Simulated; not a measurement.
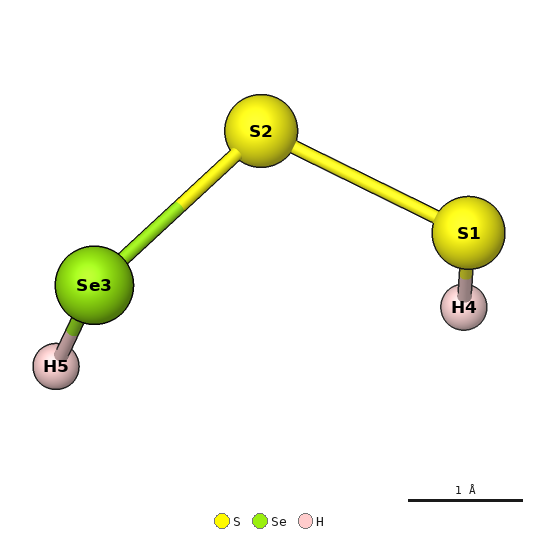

Numbered structure. The geometry was computed by an optimisation with PBE0-D4/def2-TZVP. No frequency run is at hand to confirm it as a minimum.

### How are the neighbours of atom 2 arranged?

S2 has 2 neighbours (S1 at 2.04, Se3 at 2.20 Å); the arrangement is bent.

### Describe the coordination of atom 3.

Se3 has 2 neighbours (S2 at 2.20, H5 at 1.47 Å); the arrangement is bent.

### What is the geometry at S1?

S1 has 2 neighbours (S2 at 2.04, H4 at 1.35 Å); the arrangement is bent.

Timing: the PBE0-D4/def2-TZVP relaxation behind this (5 atoms in its input) took 17 s of wall time on 2 threads of Arm Neoverse V2. The host was shared, and the program was a development build.
